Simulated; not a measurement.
# Bridging oxygens in 94SiO₂–6TiO₂ (mol %) glass

A 94SiO₂–6TiO₂ (mol %) glass at 2.44 g/cm³. 96 atoms were held at 5000 K as a melt, then quenched to 300 K at 50 K/ps, with the pair potential of Pedone and co-workers (2006). After that cell and atoms were relaxed with PBE, which took the density from 2.27 to 2.44 g/cm³.

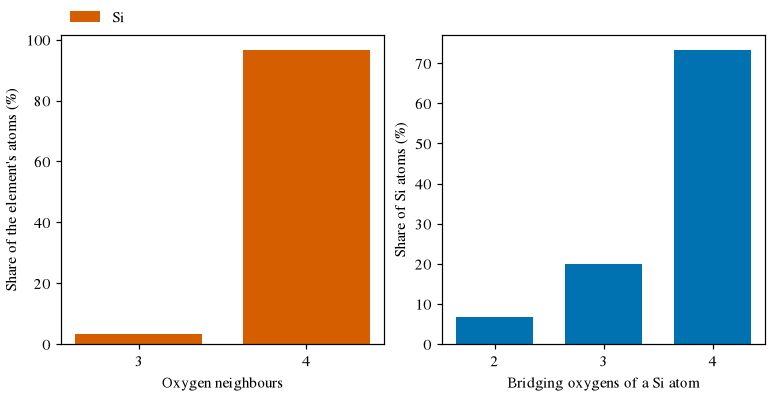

Of the 30 Si atoms 29 have four oxygen neighbours and 1 has three. Bonds to Ti aren't counted here. An oxygen bridges where it is bound to two or more Si atoms: 55 of the 64 oxygens do, 9 hang on one such atom. On average a Si atom has 3.67 bridging oxygens. Neighbouring units (each a Si atom with its oxygens) share one corner each, never an edge.

Values given without a source come from calculations.

Run time: 4.3 min on 4 threads of Arm Neoverse V1, shared host (cell relaxation, PBE, TiSi15O32, 96 atoms, k-mesh 1×1×1, cutoff 420 eV).
